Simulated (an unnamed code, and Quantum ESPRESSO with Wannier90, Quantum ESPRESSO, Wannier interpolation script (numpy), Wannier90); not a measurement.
# free-standing square Rh monolayer, spacing 2.74 A: Hall conductivities by two programs

The same cell of free-standing square Rh monolayer, spacing 2.74 A goes through two programs. Which numbers are robust?

Calculated with the unnamed code, and Quantum ESPRESSO with Wannier90; PBE, plane waves, spinors with spin–orbit coupling; Wannier interpolation.

## 1. Starting point

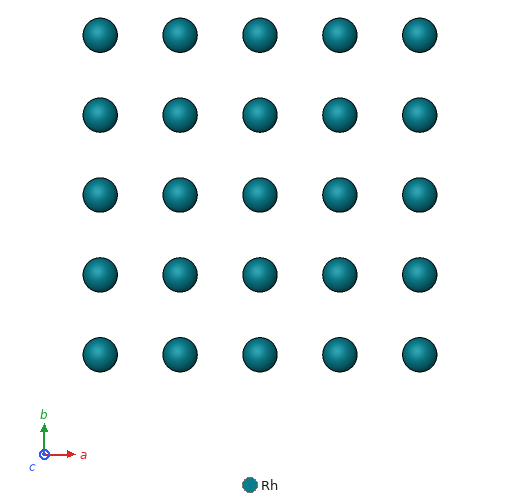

The cell as given, from above (rhodium blue). 4×4×1 cells are drawn. Some periodic images of atoms are drawn too.

The cell holds 1 atom: 1 Rh. Cell: a = 2.740 Å, b = 2.740 Å, c = 14.000 Å, α = 90.0°, β = 90.0°, γ = 90.0°. model lattice. Vacuum lies along c.

 

## 2. Self-consistent run, the unnamed code

Anomalous and spin Hall currents need spin–orbit coupling here, so the states are spinors from the start. The run fixes the density and the energy scale for the windows of the Wannier step. With the coupling on, the direction of the moments lowers the symmetry and decides which components may be finite. A path through the zone is solved too, as a test for the model.

Starting order: parallel moments, majority spin along (0.00, 0.00, 1.00).

input.yaml reads:

```yaml
crystal:
  lattice:
    - [2.74, 0.0, 0.0]
    - [0.0, 2.74, 0.0]
    - [0.0, 0.0, 14.0]
  atoms:
    - { symbol: Rh, position: [0.0, 0.0, 0.5], spin: 1.0, spin_axis: [0.0, 0.0, 1.0] }
kpoints:
  mp_grid: { grid: [8, 8, 1] }
  band_path:
    path: [[0.0, 0.0, 0.0], [0.0, 0.5, 0.0], [0.5, 0.5, 0.0], [0.0, 0.0, 0.0]]
    npoints: 15
scf:
  occupations: { method: fermi_dirac, width: 0.05 }
  n_extra_bands: 11
  max_iter: 120
hamiltonian:
  xc: pbe
  pseudopotentials: { kind: nc_fr }
magnetization:
  noncollinear: true
  spin_orbit: true
basis:
  ecutwfc: 960.0
output:
  write_bands: true
  eigenvalues: true
checkpoint:
  write: ck
```

The run is started by

```
$ dft run input.yaml --threads 2 --pin off --max-ram 6144MiB --backend cpu --events-out ev --progress --plain --runs-dir out
```

Numbers of over 12 decimals in the logs are rounded to 6 here.

The log of the run:

```text
Warning: basis.ecutwfc = 960 eV is below the records' recommended 1197.300995 eV, and the density's cutoff is lower with it unless basis.ecutrho_ratio is high enough to keep the records' density cutoff: compare with a run at a higher cutoff
scf.n_extra_bands = 11 over 17 filled bands (N_el = 17.0): the run solves 28 bands
Engine: dft, aarch64-unknown-linux-gnu
Pseudopotentials: kind: nc_fr
[...]
k-point 0: bands = [... 13 lower, -2.6265, -2.2278, -2.1651, -1.6947, -1.2145, -1.0145, -0.4447, 0.1506, ... 7 higher]
  k-point 1: bands = [... 13 lower, -2.8044, -2.3964, -2.1560, -1.9254, -1.7179, -1.0761, -0.6780, 0.7419, ... 7 higher]
  k-point 2: bands = [... 13 lower, -2.8568, -2.6318, -2.3425, -2.2258, -1.9630, -1.1937, -1.0146, 1.9970, ... 7 higher]
  k-point 14: bands = [... 13 lower, -2.8188, -2.3589, -1.2185, -0.3867, 0.3785, 5.1255, 5.3085, 5.5520, ... 7 higher]
[key lines of the parts left out:]
SCF converged after 13 iterations
Magnetization: |M| = 1.4043 μB,  M = (-0.0000, +0.0000, +1.4043) μB
Free energy (F): -3189.024715 eV
Fermi energy:    -1.625323 eV
```

It took 46 s on 2 threads of Arm Neoverse V1, shared host; peak memory 0.79 GiB.

This step gave:

```yaml
fermi_energy: -1.625 eV
magnetization: 1.404 μB
```

The run ends ferromagnetic, in the typed pattern.

The cutoff lies under the one recommended for these potentials, to save time; total energies need not be converged at it.

## 3. The Wannier set

The dense sums are done on a tight-binding model made from this coarse mesh. The frozen window covers the Fermi energy, where the model has to be best; the outer window reaches high to give the trial orbitals states to project on.

Trial orbitals: Rh 5s, Rh 5p and Rh 4d (18 spinor functions). The windows are counted from the Fermi energy of the run before: outer to 38.0 eV above it, frozen to 3.0 eV.

input.yaml, the sections that differ from step 2:

```yaml
kpoints:
  mp_grid: { grid: [8, 8, 1] }
checkpoint:
  read: ck
  post_process_only: true
output:
  wannier:
    kmesh: [5, 5, 1]
    projections:
      - { species: Rh, l: s, shell: 5 }
      - { species: Rh, l: p, shell: 5 }
      - { species: Rh, l: d, shell: 4 }
    seedname: w
    disentanglement:
      window: [-5.96, 36.37]
      frozen_window: [-5.96, 1.37]
      conv_tol: 1.0e-07
      mix: 0.5
    minimise: true
    conv_tol: 1.0e-05
    max_iter: 1500
    write_tb: true
    ahc: { kmesh: [20, 20, 1], sigma_tolerance_s_per_cm: 25.0 }
# crystal, scf, hamiltonian, magnetization, basis: as in step 2
```

The log of the run:

```text
[...]
Rh: the file doesn't list 5p, so it is added from the neutral free atom
[...]
Crystal: 1 atoms, lattice volume = 105.106 Å³
Basis set: ecut = 960 eV, 7047 PW (Γ)
Bands: 28, of which v1, the nominal top of the filled ones, is band 17 counted from 1 (16 counted from 0)
Symmetry: 8 space group operations + 8 with time reversal
[...]
k-points: 15 of 64 (time reversal used)
[...]
k-point 2: bands = [... 13 lower, -2.8568, -2.6318, -2.3425, -2.2258, -1.9630, -1.1937, -1.0146, 1.9970, ... 7 higher]
  k-point 14: bands = [... 13 lower, -2.8188, -2.3589, -1.2185, -0.3867, 0.3785, 5.1255, 5.3085, 5.5520, ... 7 higher]
Wannier search: line search 1 of at most 1500: gauge-dependent spread (as the search counts it) 10.1197987 Å², largest recent change 2.4e0 Å² and fall left 6.5e-2 Å² against conv_tol 1.0e-5 Å², 0 stops escaped
[key lines of the parts left out:]
Magnetization: |M| = 1.4043 μB,  M = (-0.0000, +0.0000, +1.4043) μB
Free energy (F): -3189.024715 eV
Fermi energy:    -1.625323 eV
```

Run time: 5.3 min. Hardware: 2 threads; peak memory 1.8 GiB.

Numbers from this step:

```yaml
gauge_invariant_spread: 15.97 Å²
total_spread: 19.95 Å²
line_searches_of_the_spread: 66
subspace_iterations: 105
mean_miss_of_frozen_states_between_mesh_points: 0.01600 eV
```

The run warns that some states missed the solver's threshold; the test on the path below shows whether that reached the model.

## 4. Interpolation on dense meshes

The Berry curvature peaks sharply where spin–orbit coupling splits states near the Fermi energy, so the sum is repeated on finer meshes, and a temperature smooths the occupation step.

A script picks the subspace from the projections, lowers the spread by a short descent, and takes spin and orbital operators from the orthonormalised projections. Pairs of states closer than 0.02 eV are damped in the spin and orbital sums (the key broadening serves the optics alone). Meshes are rounded to multiples of the Wannier mesh, and the results are averaged over the point group, which imposes its zeros and equalities. The tops of the windows are set anew from the energies on the Wannier mesh. The key l_leaves_out drops the listed p shells from the orbital operator. The cell holds 14.0 Å along the normal, vacuum included. Logs give S/cm of that cell; tables and results give the sheet's conductance, and components with a current or field along the normal have no meaning. The axis is that of the majority spin, which the programs print as a positive magnetization.

berry.in reads:

```
seed = w
model = projections
fermi_energy = -1.62532
temperature = 100
threads = 2
electrons = 9
moments = 0.000 0.000 1.194
meshes = 60 60 1  125 125 1  190 190 1
reduce_mesh = true
outer_window = -5.96 36.25
frozen_window = -5.96 1.37
subspace_iterations = 15
spread_steps = 150
start = atomic
l_leaves_out = 2  # p shells of the metals
broadening = 0.2
plane = -0.5 -0.5 -0.0  1 0 0  0 1 0
plane_points = 61
node_window = 0.2
node_mesh = 14
tight_binding_limit = true
bands_file = bands.tsv
path = 0 0 0  0 0.5 0  0.5 0.5 0  0 0 0
check_window = 1.5
```

The run is started by

```
$ python berry.py berry.in
```

The log of the run:

```text
Wannier interpolation of Berry-phase quantities

 bands 128, functions 18, k-points 25 (5 5 1), neighbours 6
 states in the outer window: 104 to 119; frozen: 10 to 14
 subspace: Omega_I = 15.4105 A^2 after 15 iterations; least singular value of the projections 7.02e-02; spread descent 82 steps; share on the trial orbitals 0.9334
 total spread 21.8047 A^2
   n      centre (A)                     spread (A^2)
   1    0.0004   -0.0001    7.9968     1.2623
   2   -0.0006   -0.0001    8.0153     1.2858
   3    0.0003   -0.0001    6.0032     1.2624
   4   -0.0006   -0.0001    5.9847     1.2858
   5   -0.0011    0.0000    7.0000     2.1016
   6    0.0021    0.0000    7.0001     2.1901
[...]
sums are averaged over 16 operations of the point group (8 with time reversal)
 Fermi level of the model for 9 electrons at 100 K: -1.6765 eV (-51 meV from the typed one)

 bands on the path within 1.5 eV of the Fermi level: miss against the run's own, r.m.s. 9.8 meV, largest 66 meV (594 levels)
 model ready after 3 s

 anomalous Hall conductivity at the Fermi level (S/cm)
   mesh            T = 0: yz          zx          xy    |  T: yz          zx          xy       seconds   points summed
   60   60    1          0.0         0.0       208.8  |         0.0         0.0       217.8       1.1      3600
  125  125    1          0.0         0.0       207.1  |         0.0         0.0       199.2       0.7      2275
  190  190    1          0.0         0.0       208.5  |         0.0         0.0       194.6       1.6      5250
 mesh 60 60 1: spin Hall z:xy x:yz y:zx      86.2       0.0      -3.0; orbital     386.3    -268.6    -128.3; Nernst   0.000   0.000   0.591
 mesh 125 125 1: spin Hall z:xy x:yz y:zx      79.3       0.0      -3.0; orbital     384.2    -268.6    -124.2; Nernst   0.000   0.000   0.749
 mesh 190 190 1: spin Hall z:xy x:yz y:zx      77.4       0.0      -3.0; orbital     383.8    -268.7    -124.5; Nernst   0.000   0.000   0.835
 without the off-diagonal position elements, mesh 125 125 1, at T:         0.0         0.0       202.5
 largest part removed by the averaging on the shifted mesh 60 60 1 (noise of model and mesh): ahc 0, shc 1, ohc 5

 at the Fermi level, T = 100 K: states below 8.999, density of states 1.935 /eV a cell
 anomalous Nernst conductivity yz zx xy (A/(m K)):     0.000     0.000     0.835
 plasma energies xx yy zz (eV):    3.562    3.562    0.000
 spin moment of the model (muB):    0.000    0.000    1.471
 orbital moment about the atoms (muB):   0.0000   0.0000   0.1895
 spin Hall conductivity ((hbar/e) S/cm); rows current, columns field
   x         0.0        0.0        0.0
             0.0        0.0        0.0
             0.0        3.0        0.0
   y         0.0        0.0        0.0
             0.0        0.0        0.0
            -3.0        0.0        0.0
   z         0.0       77.4        0.0
           -77.4        0.0        0.0
             0.0        0.0        0.0
 orbital (atom-centred) Hall conductivity ((hbar/e) S/cm); rows current, columns field
   x         0.0        0.0        0.0
             0.0        0.0     -268.7
             0.0      124.5        0.0
   y         0.0        0.0      268.7
             0.0        0.0        0.0
          -124.5        0.0        0.0
   z         0.0      383.8        0.0
          -383.8        0.0        0.0
             0.0        0.0        0.0
[...]
curvature map on 61 x 61 points: largest |Omega| x y z (A^2)        0.0        0.0      759.2

 touching points of neighbouring bands within 0.2 eV: 2 found (0 s; the search isn't exhaustive)
    k (fractional)              lower band  E-EF (eV)  Chern number
  -0.3517  -0.0026   0.0000        9       0.094 line or unresolved
  -0.0026  -0.3517   0.0000        9       0.094 line or unresolved

 done after 8 s
```

Run time: 8.7 s. Hardware: 2 threads; peak memory 0.24 GiB.

Counting electrons on the dense mesh moves the Fermi energy by -51 meV from the typed one; the mesh and smearing of the self-consistent run and the miss of the model all enter. All sums of the script use the moved value.

The model follows the run's bands within 1.5 eV of the Fermi energy to 9.8 meV r.m.s. and 66 meV at worst, inside the 50 and 400 meV that were set as limits.

On the meshes from coarse to fine the Hall conductance at 100 K reads 0.787, 0.720 and 0.703 e²/h. The last step changes it by about 2 %.

On the meshes from coarse to fine the spin Hall component z:xy at 100 K reads 0.312, 0.287 and 0.280 (hbar/e) e²/h. The last step changes it by about 2 %.

T = 100 K, mesh [190, 190, 1]. The anomalous Hall conductivity, xy by shift of the Fermi energy, zero at the neutral filling:

| shift of the Fermi energy (eV) | anomalous Hall conductivity, xy (e²/h) |
| --- | --- |
| -1.4 | -1.91 |
| -1.2 | -1.72 |
| -1.0 | -0.775 |
| -0.8 | -2.10 |
| -0.6 | -2.60 |
| -0.4 | -0.004 |
| -0.2 | 1.02 |
| 0.0 | 0.703 |
| 0.2 | 1.03 |
| 0.4 | 0.787 |
| 0.6 | 0.447 |
| 0.8 | 0.123 |
| 1.0 | 0.047 |
| 1.2 | 0.0350 |
| 1.4 | 0.0290 |

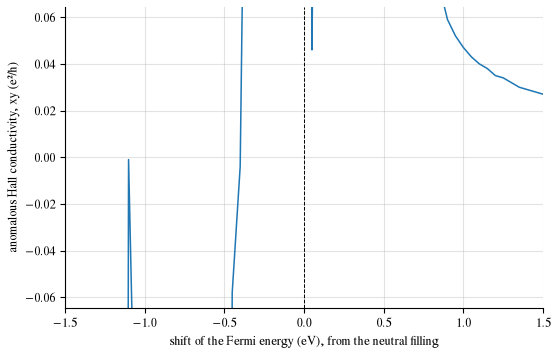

Anomalous Hall conductivity, xy, plotted against shift of the Fermi energy. Below 1 eV the curve runs off the scale.

T = 100 K, mesh [190, 190, 1]. The spin Hall conductivity, z:xy by shift of the Fermi energy, zero at the neutral filling:

| shift of the Fermi energy (eV) | spin Hall conductivity, z:xy ((hbar/e) e²/h) |
| --- | --- |
| -1.4 | -1.10 |
| -1.2 | 0.0460 |
| -1.0 | 0.6 |
| -0.8 | 0.937 |
| -0.6 | -0.456 |
| -0.4 | -0.008 |
| -0.2 | 0.334 |
| 0.0 | 0.280 |
| 0.2 | 0.439 |
| 0.4 | 0.349 |
| 0.6 | 0.0890 |
| 0.8 | 0.022 |
| 1.0 | 0.072 |
| 1.2 | 0.069 |
| 1.4 | 0.064 |

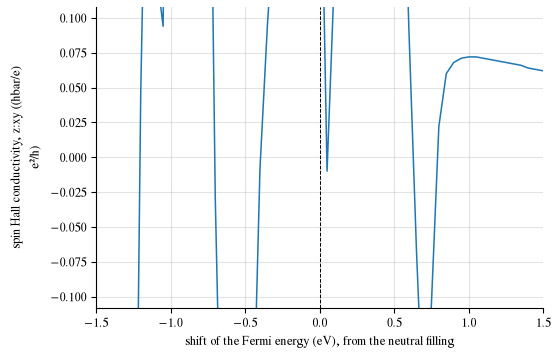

Spin Hall conductivity, z:xy against shift of the Fermi energy. Below 1 eV the curve runs off the scale.

## 5. SCF on spinors, Quantum ESPRESSO

The second program starts from the same cell and the same pattern of moments (typed as fractions of the valence charge, somewhat larger).

Starting order: parallel moments, majority spin along (0.00, 0.00, 1.00).

scf.in reads:

```
&control
  calculation = 'scf', prefix = 'w', outdir = './tmp', pseudo_dir = './pseudo'
/
&system
  ibrav = 0, nat = 1, ntyp = 1
  ecutwfc = 75
  occupations = 'smearing', smearing = 'fd', degauss = 0.003675
  nbnd = 29
  noncolin = .true., lspinorb = .true.
  starting_magnetization(1) = 0.088, angle1(1) = 0.0000, angle2(1) = 0.0000
/
&electrons
  conv_thr = 1e-09, mixing_beta = 0.4, mixing_mode = 'plain', electron_maxstep = 100
/
CELL_PARAMETERS angstrom
 2.74000000 0.00000000 0.00000000
 0.00000000 2.74000000 0.00000000
 0.00000000 0.00000000 14.00000000
ATOMIC_SPECIES
 Rh 1.0 Rh.upf
ATOMIC_POSITIONS crystal
 Rh 0.00000000 0.00000000 0.50000000
K_POINTS automatic
 8 8 1 0 0 0
```

The run is started by

```
$ OMP_NUM_THREADS=1 mpirun -n 2 pw.x -nk 2 -in scf.in > scf.out
```

The log of the run:

```text
[excerpt: banner, timings and solver notes left out]
Program PWSCF v.7.5 starts
     bravais-lattice index     =            0
     lattice parameter (alat)  =       5.1778  a.u.
     unit-cell volume          =     709.2931 (a.u.)^3
     number of atoms/cell      =            1
     number of atomic types    =            1
     number of electrons       =        17.00
     number of Kohn-Sham states=           29
[...]
Called by *egterg:
     Called by h_psi:
     General routines
     Parallel routines
=------------------------------------------------------------------------------=
   JOB DONE.
=------------------------------------------------------------------------------=
=------------------------------------------------------------------------------=
   JOB DONE.
=------------------------------------------------------------------------------=
[key lines of the parts left out:]
total magnetization       =    -0.00     0.00     1.40 Bohr mag/cell
!    total energy              =    -234.39161265 Ry
the Fermi energy is    -1.6253 ev
convergence has been achieved in  12 iterations
```

This step gave:

* Fermi energy: -1.625 eV
* magnetization: 0, 0, 1.4 μB
* absolute magnetization: 1.45 μB

The run ends ferromagnetic, in the typed pattern.

## 6. Non-self-consistent run

This interface needs every point of a uniform mesh, without symmetry, and many empty states for the outer window.

nscf.in reads:

```
&control
  calculation = 'nscf', prefix = 'w', outdir = './tmp', pseudo_dir = './pseudo', verbosity = 'low'
/
&system
  ibrav = 0, nat = 1, ntyp = 1
  ecutwfc = 75
  occupations = 'smearing', smearing = 'fd', degauss = 0.003675
  nbnd = 89
  noncolin = .true., lspinorb = .true.
  starting_magnetization(1) = 0.088, angle1(1) = 0.0000, angle2(1) = 0.0000
  nosym = .true., noinv = .true.
/
&electrons
  conv_thr = 1e-09, mixing_beta = 0.4, mixing_mode = 'plain', electron_maxstep = 100, diago_full_acc = .true.
/
CELL_PARAMETERS angstrom
 2.74000000 0.00000000 0.00000000
 0.00000000 2.74000000 0.00000000
 0.00000000 0.00000000 14.00000000
ATOMIC_SPECIES
 Rh 1.0 Rh.upf
ATOMIC_POSITIONS crystal
 Rh 0.00000000 0.00000000 0.50000000
K_POINTS crystal
25
 0.0000000000 0.0000000000 0.0000000000 0.04000000
 0.0000000000 0.2000000000 0.0000000000 0.04000000
 0.0000000000 0.4000000000 0.0000000000 0.04000000
 ... (the rest of the uniform mesh)
```

The run is started by

```
$ OMP_NUM_THREADS=1 mpirun -n 2 pw.x -nk 2 -in nscf.in > nscf.out
```

The log of the run:

```text
[excerpt: banner, timings and solver notes left out]
[banner, memory and clock lines left out]
     bravais-lattice index     =            0
     lattice parameter (alat)  =       5.1778  a.u.
     unit-cell volume          =     709.2931 (a.u.)^3
     number of atoms/cell      =            1
     number of atomic types    =            1
     number of electrons       =        17.00
     number of Kohn-Sham states=           89
     kinetic-energy cutoff     =      75.0000  Ry
     charge density cutoff     =     300.0000  Ry
[...]
21.0226  21.1086  21.3342  21.3786  21.5485  21.5637  21.5911  21.6107
    21.7285  21.7777  22.5984  22.6835  23.5624  23.8292  24.6506  24.9135
    25.0825  25.2670  26.0177  26.1068  26.2381  26.3601  27.2536  27.2635
    27.3346  27.3677  28.4286  28.5224  28.6102  28.7503  29.2406  29.3676
    29.4051
     the Fermi energy is    -1.6574 ev
     (compare with:    -1.6253 eV, computed in scf)
     XML data file, pseudopotentials, collected wavefunctions
```

## 7. The interface to Wannier90

Overlaps between neighbouring points give spreads and the position operator; the spin matrices serve the spin current.

pw2wan.in reads:

```
&inputpp
  outdir = './tmp', prefix = 'w', seedname = 'w'
  write_mmn = .true., write_amn = .true., write_spn = .true., spn_formatted = .true.
/
```

The run is started by

```
$ OMP_NUM_THREADS=1 mpirun -n 2 pw2wannier90.x -in pw2wan.in > pw2wannier90.out
```

The log of the run:

```text
[excerpt: banner, timings and solver notes left out]
[banner, memory and clock lines left out]
     Reading nscf_save data
     ./tmp/w.save/
     IMPORTANT: XC functional enforced from input :
     Exchange-correlation= PBE
                           (   1   4   3   4   0   0   0)
     Any further DFT definition will be discarded
     Please, verify this is what you really want
     Reading collected, re-writing distributed wavefunctions
      Spin CASE ( non-collinear )
  Wannier mode is: standalone
  -----------------
  *** Reading nnkp
  -----------------
[...]
0.000000    0.000000    2.554745  1  1  1    1.000000
[... cut ...]
  *** Compute  A projections
  Number of local k points =       25
  AMN calculated
  ---------------
  *** Compute  M
  ---------------
  Number of local k points =       25
  MMN calculated
  ------------------
  *** Compute  Spin
  ------------------
  Number of local k points =       25
  SPIN calculated
  *** Orbital terms are not computed
  *** SHC terms are not computed
  ----------------
  *** Write bands
  ----------------
  *** Plot info is not printed
  *** Parity info is not printed
  ------------
  *** Stop pp
  ------------
     Internal routines:
     Internal routines:
```

[end of part 1 of 2]

[Logs and program files are shortened in this print: banners, set-up blocks, solver, clock and traceback lines can be left out without a mark of their own.]

[Logs are printed without paths, hosts, clocks, repeated set-up lines and the standing remarks that a program may print on its own settings, such as how far it seeks lower states.]

[Hosts, paths, dates, database ids (printed as entryN), source tags and the programs' standing remarks are cut or masked in the printed files.]

[Where a cell is said to come from a database of computed structures, the database is the Materials Project.]

[Lattice constants of own cells that a recipe calls measured were typed without a cited source.]
